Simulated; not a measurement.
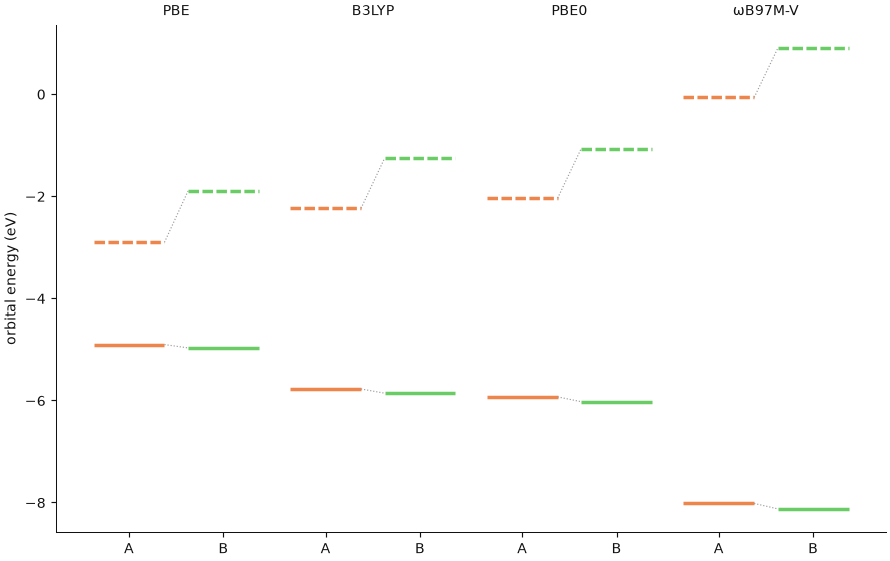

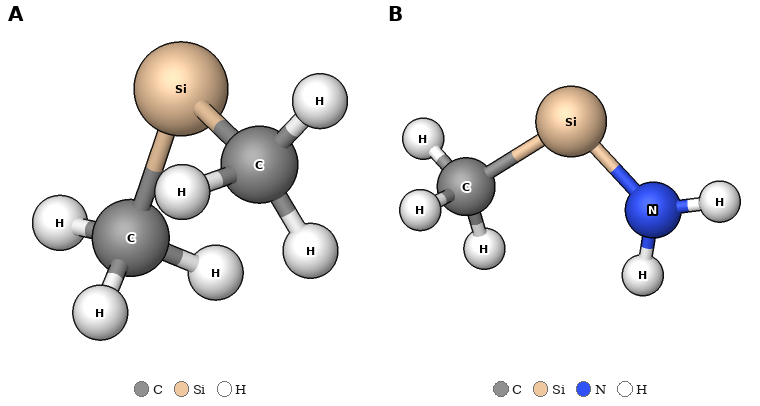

One change: A, C₂H₆Si (SMILES C[Si]C), becomes B, CH₅NSi (SMILES C[Si]N). CH₃ on Si is replaced by NH₂. HOMO (solid) and LUMO (dashed) computed in def2-TZVPP at PBE0-D4/def2-TZVP geometries, both minima by their frequencies, gas phase. Empty levels above zero depend strongly on the basis.

Question: What does the change do to HOMO and LUMO?

Answer: PBE: the HOMO falls by 0.07 eV, the LUMO rises by 1.01 eV, and the separation goes from 2.00 to 3.07 eV. B3LYP: the HOMO falls by 0.08 eV, the LUMO rises by 0.98 eV, and the separation goes from 3.54 to 4.60 eV. PBE0: the HOMO falls by 0.09 eV, the LUMO rises by 0.97 eV, and the separation goes from 3.89 to 4.96 eV. ωB97M-V: the HOMO falls by 0.11 eV, the LUMO rises by 0.96 eV, and the separation goes from 7.95 to 9.02 eV.

Question: Do the functionals agree on the effect?

Answer: They agree on the direction for both levels; the HOMO shift lies between −0.11 and −0.07 eV and the LUMO shift between 0.96 and 1.01 eV, while the separations themselves differ by up to 6.0 eV between functionals.
